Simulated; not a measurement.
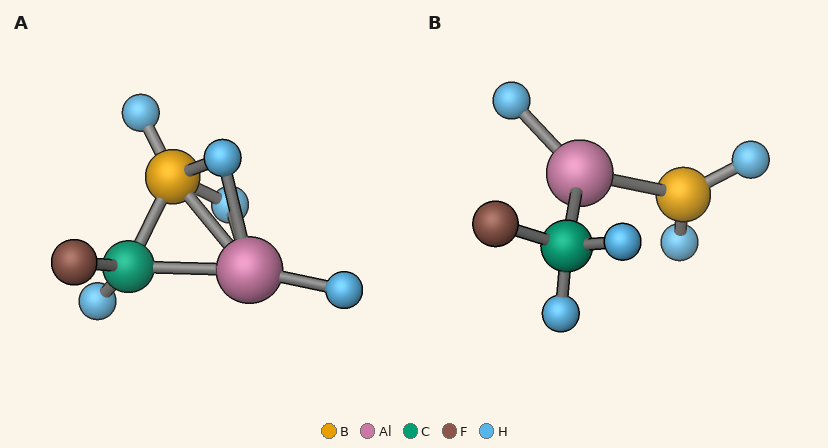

2 stationary structures of one formula. Geometries: PBE0-D4/def2-TZVP. Electronic energies: B3LYP-D4/def2-TZVPP, without zero-point energy. No frequency run is at hand to confirm each as a minimum. Each is one conformer, not always the lowest.

> Which structure is the most stable?

A is lowest; B lies 12.7 kcal/mol above it.

Give E(B) − E(A) in kcal/mol at these levels too: PBE-D4/def2-TZVPP; PBE0-D4/def2-TZVPP; ωB97M-V/def2-TZVPP; RHF-CCSD(T) (frozen core)/def2-TZVPP; r2SCAN-D4/def2-TZVPP; PBE0-D4/def2-TZVP; B3LYP-D4/def2-TZVPP.

| level | E(B) − E(A) (kcal/mol) |
| --- | --- |
| PBE-D4/def2-TZVPP | +20.8 |
| PBE0-D4/def2-TZVPP | +18.5 |
| ωB97M-V/def2-TZVPP | +16.1 |
| RHF-CCSD(T) (frozen core)/def2-TZVPP | +14.1 |
| r2SCAN-D4/def2-TZVPP | +19.6 |
| PBE0-D4/def2-TZVP | +18.6 |
| B3LYP-D4/def2-TZVPP | +12.7 |

Timing: 14 timed runs behind this (inputs of 9 atoms) took 2 to 91 s of wall time each (median 4.4 s), on 2 threads of Arm Neoverse V2. The hosts were shared, and the program was a development build.
